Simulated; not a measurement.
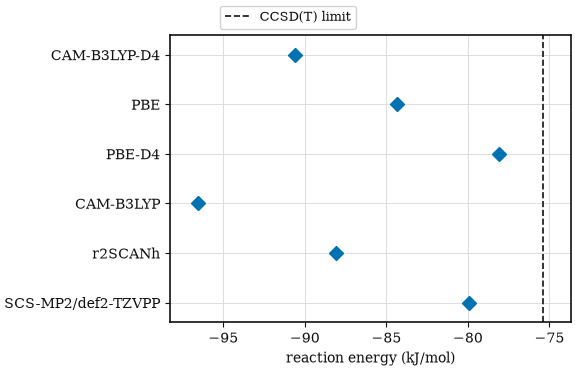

Electronic reaction energy of CH₄ClFOSn ([OH][SnH]([F])[CH2]Cl) + HF (F) → SnH₂OF₂ ([OH][SnH]([F])[F]) + CH₃Cl (CCl) (SMILES in brackets) at several levels (functionals in def2-TZVPP unless a basis is named), isolated molecules at PBE0-D4 triple-zeta geometries, minima by their frequencies, no zero-point or thermal terms. The line is frozen-core CCSD(T) at the basis limit (MP2 extrapolated from triple and quadruple zeta, plus CCSD(T) less MP2 in a smaller set). No dispersion term is added to PBE, CAM-B3LYP and r2SCANh. The distance of SCS-MP2/def2-TZVPP to the limit includes basis error. Core potentials past Kr.

Question: Which level comes closest to the line (CCSD(T) limit), and which misses most?

Answer: Closest PBE-D4 (−78.1 kJ/mol), against −75.4 kJ/mol; farthest CAM-B3LYP (−96.6 kJ/mol).

Question: Give the values.

Answer:
```csv
level,kJ/mol,less CCSD(T) limit
CAM-B3LYP-D4,−90.6,−15.2
PBE,−84.3,−8.9
PBE-D4,−78.1,−2.7
CAM-B3LYP,−96.6,−21.2
r2SCANh,−88.1,−12.7
SCS-MP2/def2-TZVPP,−79.9,−4.6
CCSD(T) limit,−75.4,0.0
```

Caveats: outer-core shells are correlated without core-valence functions, which makes the correlated values less sure; spin-orbit coupling is left out, and with Sn it can shift these values; one conformer of each flexible molecule.
